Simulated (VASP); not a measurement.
# A VASP study of LiCl (r2SCAN + rVV10): structure first, properties next, part 3 of 5

Wanted: the relaxed cell of LiCl and its properties. Left out of this account: 1 further run (phonons: its modes failed a check). The start is a cell from a database of measured crystal structures.

VASP 6.6.1; r2SCAN with rVV10; plane waves and PAW (Li_sv, Cl).

So far, gap on the k-mesh (eV): step 2 (full relaxation (r2SCAN + rVV10)) 7.51. The relaxed cell has a = 5.058 Å (conventional setting).

## Step 5: Bands along the symmetry lines (r2SCAN + rVV10)

Levels along the symmetry lines show where the bands peak and cross; KPOINTS_OPT computes them in the converged potential.

File INCAR:

```
SYSTEM = LiCl
PREC = Accurate
ENCUT = 650
EDIFF = 1E-06
NELM = 100
ISMEAR = 0
SIGMA = 0.05
LREAL = .FALSE.
ALGO = Normal
METAGGA = R2SCAN
LUSE_VDW = .TRUE.
IVDW_NL = 2
BPARAM = 11.95
CPARAM = 0.0093
LASPH = .TRUE.
NBANDS = 17
LORBIT = 11
LWAVE = .FALSE.
LCHARG = .FALSE.
KPAR = 2
```

File POSCAR:

```
LiCl
1.0
    0.0000000000      2.5291077403      2.5291077403
    2.5291077403      0.0000000000      2.5291077403
    2.5291077403      2.5291077403      0.0000000000
Li Cl
1 1
Direct
    0.0000000000      0.0000000000      0.0000000000
    0.5000000000      0.5000000000      0.5000000000
```

File KPOINTS:

```
Automatic mesh
0
Gamma
8 8 8
0 0 0
```

File KPOINTS_OPT:

```
Line mode
16
Line-mode
Reciprocal
  0.00000000   0.00000000   0.00000000 GAMMA
  0.50000000   0.00000000   0.50000000 X

  0.50000000   0.00000000   0.50000000 X
  0.50000000   0.25000000   0.75000000 W

  0.50000000   0.25000000   0.75000000 W
  0.37500000   0.37500000   0.75000000 K

  0.37500000   0.37500000   0.75000000 K
  0.00000000   0.00000000   0.00000000 GAMMA

  0.00000000   0.00000000   0.00000000 GAMMA
  0.50000000   0.50000000   0.50000000 L

  0.50000000   0.50000000   0.50000000 L
  0.62500000   0.25000000   0.62500000 U

  0.62500000   0.25000000   0.62500000 U
  0.50000000   0.25000000   0.75000000 W

  0.50000000   0.25000000   0.75000000 W
  0.50000000   0.50000000   0.50000000 L

  0.50000000   0.50000000   0.50000000 L
  0.37500000   0.37500000   0.75000000 K

  0.62500000   0.25000000   0.62500000 U
  0.50000000   0.00000000   0.50000000 X
```

PAW data sets: Li_sv and Cl (PBE family, release 64).

On the command line:

```sh
$ mpirun -np 2 vasp_std
```

The program printed:

```text
[... set-up lines as in an earlier step ...]
 entering main loop
       N       E                     dE             d eps       ncg     rms          rms(c)
Total rVV10 correction in eV:      0.2423148    10.2462457
Total rVV10 correction in eV:      0.2423148    10.2462457
DAV:   1     0.410098416985E+02    0.41010E+02   -0.44175E+03   986   0.648E+02
DAV:   2    -0.112637630788E+02   -0.52274E+02   -0.49149E+02  1371   0.138E+02
DAV:   3    -0.142309083845E+02   -0.29671E+01   -0.29486E+01  1264   0.303E+01
DAV:   4    -0.143088437657E+02   -0.77935E-01   -0.77897E-01  1378   0.466E+00
DAV:   5    -0.143100559275E+02   -0.12122E-02   -0.12120E-02  1262   0.502E-01    0.266E+00
Total rVV10 correction in eV:      0.2503698    10.2462452
Total rVV10 correction in eV:      0.2503698    10.2462452
DAV:   6    -0.123204944586E+02    0.19896E+01   -0.41899E-01  1084   0.374E+00    0.239E+00
Total rVV10 correction in eV:      0.2680803    10.2462452
Total rVV10 correction in eV:      0.2680803    10.2462452
DAV:   7    -0.123265051362E+02   -0.60107E-02   -0.13379E-01  1227   0.184E+00    0.682E-01
Total rVV10 correction in eV:      0.2614753    10.2462452
Total rVV10 correction in eV:      0.2614753    10.2462452
DAV:   8    -0.123223503848E+02    0.41548E-02   -0.36899E-02  1456   0.829E-01    0.760E-01
Total rVV10 correction in eV:      0.2670927    10.2462452
Total rVV10 correction in eV:      0.2670927    10.2462452
DAV:   9    -0.123210503068E+02    0.13001E-02   -0.55266E-03  1242   0.449E-01    0.991E-02
Total rVV10 correction in eV:      0.2670973    10.2462452
Total rVV10 correction in eV:      0.2670973    10.2462452
DAV:  10    -0.123211196752E+02   -0.69368E-04   -0.43760E-04  1343   0.147E-01    0.403E-02
Total rVV10 correction in eV:      0.2672119    10.2462452
Total rVV10 correction in eV:      0.2672119    10.2462452
DAV:  11    -0.123211417448E+02   -0.22070E-04   -0.11783E-05  1256   0.222E-02    0.540E-02
Total rVV10 correction in eV:      0.2672991    10.2462452
Total rVV10 correction in eV:      0.2672991    10.2462452
DAV:  12    -0.123212343666E+02   -0.92622E-04   -0.11685E-05  1487   0.170E-02    0.142E-02
Total rVV10 correction in eV:      0.2673224    10.2462452
Total rVV10 correction in eV:      0.2673224    10.2462452
DAV:  13    -0.123212111671E+02    0.23199E-04   -0.60828E-07  1436   0.497E-03    0.116E-02
Total rVV10 correction in eV:      0.2673023    10.2462452
Total rVV10 correction in eV:      0.2673023    10.2462452
DAV:  14    -0.123212109144E+02    0.25275E-06   -0.16521E-07   703   0.288E-03
Total rVV10 correction in eV:      0.2672980    10.2462452
Total rVV10 correction in eV:      0.2672980    10.2462452
Total rVV10 correction in eV:      0.2672977    10.2462452
Total rVV10 correction in eV:      0.2672977    10.2462452
   1 F= -.12321211E+02 E0= -.12321211E+02  d E =-.267659E-28
 Start KPOINTS_OPT (optional k-point list driver)
k-point batch [1-29\160]
       N       E                     dE             ncg
DAV:   1    -0.197550924409E+04   -0.11897E+05      986
DAV:   2    -0.338810133479E+04   -0.14126E+04     1320
DAV:   3    -0.346298767603E+04   -0.74886E+02     1347
DAV:   4    -0.346426836882E+04   -0.12807E+01     1506
DAV:   5    -0.346427864479E+04   -0.10276E-01     1351
DAV:   6    -0.346427876197E+04   -0.11718E-03     1434
DAV:   7    -0.346427876422E+04   -0.22473E-05     1351
DAV:   8    -0.346427876427E+04   -0.48670E-07     1153
[...]
k-point batch [146-160\160]
       N       E                     dE             ncg
DAV:   1     0.532273450602E+04   -0.80804E+04      510
DAV:   2     0.465596609642E+04   -0.66677E+03      680
DAV:   3     0.462206750416E+04   -0.33899E+02      696
DAV:   4     0.462124019622E+04   -0.82731E+00      723
DAV:   5     0.462122921325E+04   -0.10983E-01      755
DAV:   6     0.462122916260E+04   -0.50654E-04      738
DAV:   7     0.462122916230E+04   -0.29917E-06      740
```

Run time: 5.3 min. Hardware: 2 MPI ranks of AMD EPYC 7R43, shared host; peak memory 0.48 GiB; 10 min of CPU time.

OUTCAR, selected parts (step 5):

```text
   k-points           NKPTS =     29   k-points in BZ     NKDIM =     29   number of bands    NBANDS=     17

   NELECT =      10.0000    total number of electrons

 E-fermi :   0.8912

 k-point     1 :       0.0000    0.0000    0.0000
  band No.  band energies     occupation
      1     -44.1896      2.00000
      2     -13.6314      2.00000
      3       0.5133      2.00000
      4       0.5133      2.00000
      5       0.5134      2.00000
      6       8.0219      0.00000
      7      13.1685      0.00000
      8      13.1685      0.00000
      9      13.1685      0.00000
     10      15.9848      0.00000
    ...

  Total       -0.0078743     -0.0078743     -0.0078743      0.0000000      0.0000000      0.0000000
  in kB       -0.3899358     -0.3899358     -0.3899358      0.0000000      0.0000000      0.0000000
  external PRESSURE =      -0.3899358 kB  Pullay stress =       0.0000000 kB

 POSITION                                       TOTAL-FORCE (eV/Angst)
 -----------------------------------------------------------------------------------
      0.00000      0.00000      0.00000        -0.000000      0.000000     -0.000000
      2.52911      2.52911      2.52911         0.000000     -0.000000      0.000000
 -----------------------------------------------------------------------------------
    total drift:                               -0.000000     -0.000000      0.000000

  FREE ENERGIE OF THE ION-ELECTRON SYSTEM (eV)
  ---------------------------------------------------
  free  energy   TOTEN  =       -12.3212109144 eV

  energy  without entropy=      -12.3212109144  energy(sigma->0) =      -12.32121091

[... 8 parts as in an earlier step ...]

[... 8 further parts left out ...]
```

Numbers from this step:

```yaml
bands: 17
fermi_energy: 0.8912 eV
pressure: -0.03899 GPa
least_gap_on_mesh_and_path: 7.507 eV
least_direct_gap_on_mesh_and_path: 7.509 eV
valence_top_at_k: 0.05, 0.05, 0.1
```

The electronic bands at the labelled points (eV, zero at the valence-band top; v1 is the highest filled band, c1 the lowest empty one):

| point | v3 | v2 | v1 | c1 | c2 | c3 | c4 |
| --- | --- | --- | --- | --- | --- | --- | --- |
| Γ | 0.00 | 0.00 | 0.00 | 7.51 | 12.65 | 12.65 | 12.65 |
| X | -3.16 | -1.21 | -1.21 | 8.80 | 8.83 | 13.90 | 15.71 |
| W | -2.32 | -2.32 | -1.15 | 10.62 | 11.14 | 11.34 | 11.34 |
| K | -2.71 | -1.94 | -0.92 | 8.87 | 10.87 | 12.62 | 12.84 |
| Γ | 0.00 | 0.00 | 0.00 | 7.51 | 12.65 | 12.65 | 12.65 |
| L | -3.04 | -0.30 | -0.30 | 7.52 | 10.28 | 10.28 | 14.62 |
| U | -2.71 | -1.94 | -0.92 | 8.87 | 10.87 | 12.62 | 12.84 |
| W | -2.32 | -2.32 | -1.15 | 10.62 | 11.14 | 11.34 | 11.34 |
| L | -3.04 | -0.30 | -0.30 | 7.52 | 10.28 | 10.28 | 14.62 |
| K | -2.71 | -1.94 | -0.92 | 8.87 | 10.87 | 12.62 | 12.84 |
| jump to U | -2.71 | -1.94 | -0.92 | 8.87 | 10.87 | 12.62 | 12.84 |
| X | -3.16 | -1.21 | -1.21 | 8.80 | 8.83 | 13.90 | 15.71 |

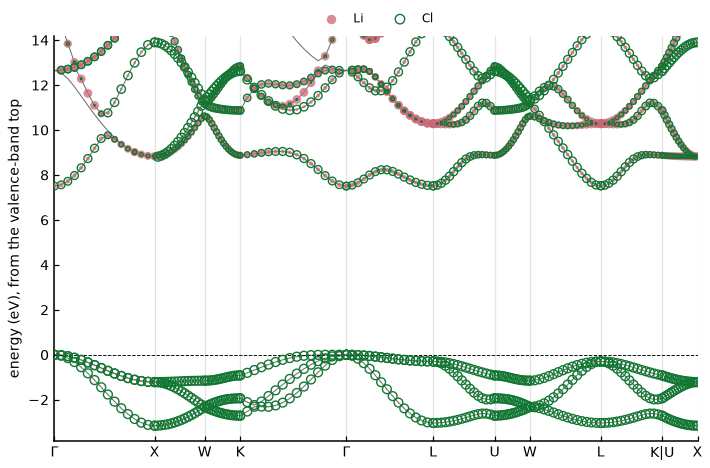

Electronic bands along the path; dots are coloured as in the legend, and their area grows with the weight.

The path finds the gap of the mesh within 0.02 eV, so the mesh comes close to both band edges.

## Step 6: Density of states (r2SCAN + rVV10)

A density of states needs more k-points than a total energy; ISMEAR = -5 takes tetrahedra, and LORBIT projects the states on the PAW spheres. The mesh is finer than in the run before.

Edit INCAR of step 5 so:

```diff
@@ -5,3 +5,3 @@
 NELM = 100
-ISMEAR = 0
+ISMEAR = -5
 SIGMA = 0.05
@@ -20 +20,2 @@
 KPAR = 2
+NEDOS = 2001
```

POSCAR is that of step 5.

File KPOINTS:

```
Automatic mesh
0
Gamma
11 11 11
0 0 0
```

On the command line:

```sh
$ mpirun -np 2 vasp_std
```

The program printed:

```text
[... set-up lines as in an earlier step ...]
 entering main loop
       N       E                     dE             d eps       ncg     rms          rms(c)
Total rVV10 correction in eV:      0.2423148    10.2462457
Total rVV10 correction in eV:      0.2423148    10.2462457
DAV:   1     0.381518242184E+02    0.38152E+02   -0.45675E+03  1904   0.652E+02
DAV:   2    -0.116328763615E+02   -0.49785E+02   -0.47135E+02  2566   0.134E+02
DAV:   3    -0.142650087984E+02   -0.26321E+01   -0.26211E+01  2512   0.286E+01
DAV:   4    -0.143095063912E+02   -0.44498E-01   -0.44484E-01  2531   0.381E+00
DAV:   5    -0.143100614539E+02   -0.55506E-03   -0.55504E-03  2550   0.391E-01    0.266E+00
Total rVV10 correction in eV:      0.2503701    10.2462452
Total rVV10 correction in eV:      0.2503701    10.2462452
DAV:   6    -0.123204674262E+02    0.19896E+01   -0.42046E-01  2105   0.374E+00    0.239E+00
Total rVV10 correction in eV:      0.2680923    10.2462452
Total rVV10 correction in eV:      0.2680923    10.2462452
DAV:   7    -0.123265219508E+02   -0.60545E-02   -0.13471E-01  2361   0.184E+00    0.681E-01
Total rVV10 correction in eV:      0.2614605    10.2462452
Total rVV10 correction in eV:      0.2614605    10.2462452
DAV:   8    -0.123223454574E+02    0.41765E-02   -0.37164E-02  2754   0.831E-01    0.762E-01
Total rVV10 correction in eV:      0.2670803    10.2462452
Total rVV10 correction in eV:      0.2670803    10.2462452
DAV:   9    -0.123210417599E+02    0.13037E-02   -0.55699E-03  2352   0.449E-01    0.988E-02
Total rVV10 correction in eV:      0.2670927    10.2462452
Total rVV10 correction in eV:      0.2670927    10.2462452
DAV:  10    -0.123211065019E+02   -0.64742E-04   -0.43372E-04  2535   0.147E-01    0.410E-02
Total rVV10 correction in eV:      0.2672170    10.2462452
Total rVV10 correction in eV:      0.2672170    10.2462452
DAV:  11    -0.123211320586E+02   -0.25557E-04   -0.10374E-05  2292   0.218E-02    0.509E-02
Total rVV10 correction in eV:      0.2673004    10.2462452
Total rVV10 correction in eV:      0.2673004    10.2462452
DAV:  12    -0.123212200847E+02   -0.88026E-04   -0.10807E-05  2971   0.163E-02    0.117E-02
Total rVV10 correction in eV:      0.2673199    10.2462452
Total rVV10 correction in eV:      0.2673199    10.2462452
DAV:  13    -0.123211973431E+02    0.22742E-04   -0.49866E-07  2822   0.466E-03    0.102E-02
Total rVV10 correction in eV:      0.2673018    10.2462452
Total rVV10 correction in eV:      0.2673018    10.2462452
DAV:  14    -0.123211979377E+02   -0.59462E-06   -0.14445E-07  1281   0.261E-03
Total rVV10 correction in eV:      0.2672978    10.2462452
Total rVV10 correction in eV:      0.2672978    10.2462452
Total rVV10 correction in eV:      0.2672978    10.2462452
Total rVV10 correction in eV:      0.2672978    10.2462452
   1 F= -.12321198E+02 E0= -.12321198E+02  d E =0.000000E+00
```

Wall time 3.2 min (2 MPI ranks); peak memory 0.51 GiB.

Parts of OUTCAR (step 6):

```text
   k-points           NKPTS =     56   k-points in BZ     NKDIM =     56   number of bands    NBANDS=     17

   NELECT =      10.0000    total number of electrons

 E-fermi :   0.5134

 k-point     1 :       0.0000    0.0000    0.0000
  band No.  band energies     occupation
      1     -44.1897      2.00000
      2     -13.6314      2.00000
      3       0.5133      2.00000
      4       0.5133      2.00000
      5       0.5133      2.00000
      6       8.0219      0.00000
      7      13.1685      0.00000
      8      13.1685      0.00000
      9      13.1685      0.00000
     10      15.9848      0.00000
    ...

  Total       -0.0079182     -0.0079182     -0.0079182      0.0000000      0.0000000     -0.0000000
  in kB       -0.3921082     -0.3921082     -0.3921082      0.0000000      0.0000000     -0.0000000
  external PRESSURE =      -0.3921082 kB  Pullay stress =       0.0000000 kB

  FREE ENERGIE OF THE ION-ELECTRON SYSTEM (eV)
  ---------------------------------------------------
  free  energy   TOTEN  =       -12.3211979377 eV

  energy  without entropy=      -12.3211979377  energy(sigma->0) =      -12.32119794

[... 9 parts as in an earlier step ...]

[... 8 further parts left out ...]
```

This step gave:

```
irreducible k-points : 56
Fermi energy         : 0.5134 eV
pressure             : -0.03921 GPa
valence top at k     : 0, 0, 0
```

The density of states has structure finer than the step of the table below, so its rows give means over 2 eV, whole bins alone (the curve runs from -11.9 to 15.4 eV). Peaks (eV: height): total -2.6: 3.17, -0.4: 3.10, 10.3: 3.30, 11.1: 2.42; Cl p -2.6: 1.64, -0.4: 2.12, 12.5: 0.384; Cl s -2.5: 0.0135, 9.0: 0.103, 12.4: 0.0204; Li s -2.6: 0.0264, 9.2: 0.0832, 10.3: 0.107, 12.5: 0.0759; Li p 9.0: 0.0363, 10.3: 0.0933, 11.1: 0.0771, 12.5: 0.0588.

States under -11.9 eV and over 15.4 eV are left out. Density of states against energy, zero at the valence-band top; means over each step; values in states/eV/cell:

```
energy (eV)   total    Cl p     Cl s    Li s     Li p
         -6       0       0        0       0        0
         -4  0.0226  0.0113   3.9e-5  1.4e-4   6.6e-5
         -2    1.71   0.955  0.00731  0.0102  0.00344
          0    1.28   0.856  0.00100  9.8e-4  0.00162
          2       0       0        0       0        0
          4       0       0        0       0        0
          6       0       0        0       0        0
          8   0.452  0.0195   0.0389  0.0106  0.00842
         10    1.61  0.0840   0.0298  0.0505   0.0370
         12    1.58   0.191   0.0135  0.0299   0.0452
         14   0.653  0.0840  0.00201  0.0113   0.0198
```

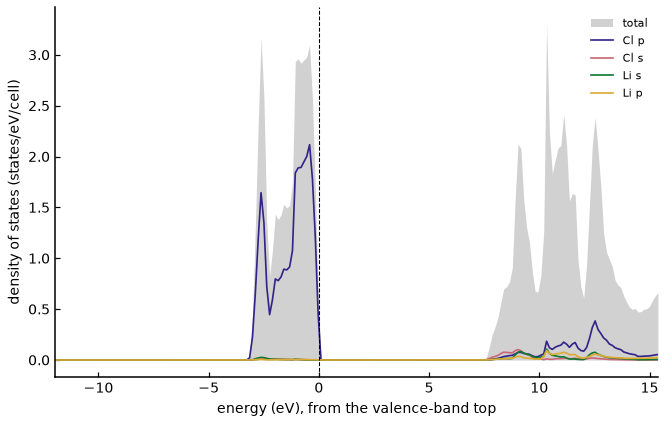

Density of states, plotted against energy.

The gap on this mesh is 7.51 eV. In the top eV of the valence band the largest shares in the PAW spheres are Cl p 67 %. The rest lies in smaller channels or between the spheres.

(Part 3 of 5 ends here.)

[Lines on the potential files, build, host, timing and source positions are cut from VASP's logs without a mark.]

[Logs are printed without paths, hosts, clocks, repeated set-up lines and the standing remarks that a program may print on its own settings, such as how far it seeks lower states.]

[Hosts, paths, dates, database ids (printed as entryN), source tags and the programs' standing remarks are cut or masked in the printed files.]

[A measured line is paired with the nearest computed mode of its activity, which favours agreement.]

[In band tables of VASP the shares of atoms and orbitals are scaled to a sum of 1 inside the atoms' spheres.]
